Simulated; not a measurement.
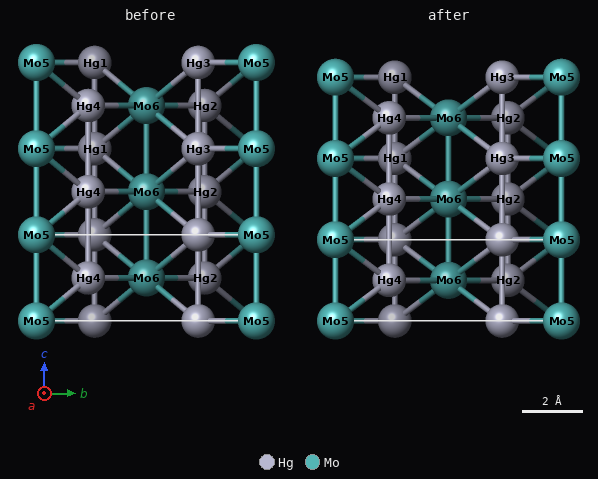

The structure of solid Hg₂Mo (built on the rutile_136 type) (coarse preliminary run) before (left) and after (right) a relaxation, at one scale.

Style: ball-and-stick. Shown: the cell of the calculation, repeated 1 × 1 × 3 with one cell outlined, along the a axis.

Case: rutile type (P4_2/mnm, No. 136).

Theory: DFT PBE, scalar-relativistic, plane waves, PAW. Settings: plane-wave cutoff 420 eV; k-point mesh 4 × 4 × 6; occupations gaussian; smearing width 0.1 eV; no spin polarisation; cell and atoms relaxed; force threshold 0.04 eV/Å; at most 70 steps.

Question: What changed between the two?

Answer: The energy falls by 0.253 eV per cell of the calculation in 2 accepted moves (4 points after the start). The largest force component goes from 0.01 to 0.00099 eV/Å. The pressure goes from −1.14 to −0.04 GPa. The line search rejected the trial step at point 2 of the run. At 1 point the geometry stayed and the basis and grid were re-selected for the new cell (energy shift of 0.4 meV per cell of the calculation at most each time). The largest moves relative to the cell, 0.025 Å, are those of Hg1, Hg2, Hg3 and Hg4. Hg2 goes along [1 −1 0]. Mo stays in place. The volume changes by −0.4 %, with a = b 7.340 → 7.544 Å (+2.8 %), c 2.875 → 2.711 Å (−5.7 %). Among the contacts that change: Mo5–Mo5 2.875 → 2.711 Å, Hg1–Hg1 2.875 → 2.711 Å, Hg1–Mo5 2.747 → 2.799 Å, Hg1–Mo6 2.834 → 2.875 Å. Bond angles that change, for instance: Mo5–Hg2–Mo5 60.9° → 56.3°, Mo5–Hg2–Mo6 149.5° → 151.9°, Hg2–Hg2–Mo5 59.5° → 61.9°. The space group stays P4_2/mnm (No. 136).

Time and hardware: the PBE cell relaxation behind this (6 atoms in its input) took 69 s (wall time) on one thread of Arm Neoverse V2, with a peak memory of 0.5 GiB. Launch command: `dft run input.yaml --threads 1 --pin off --max-ram 2560MiB --backend cpu --events-out ev --progress --plain --runs-dir out`. The host was shared, so the time is rough. The program was a development build.
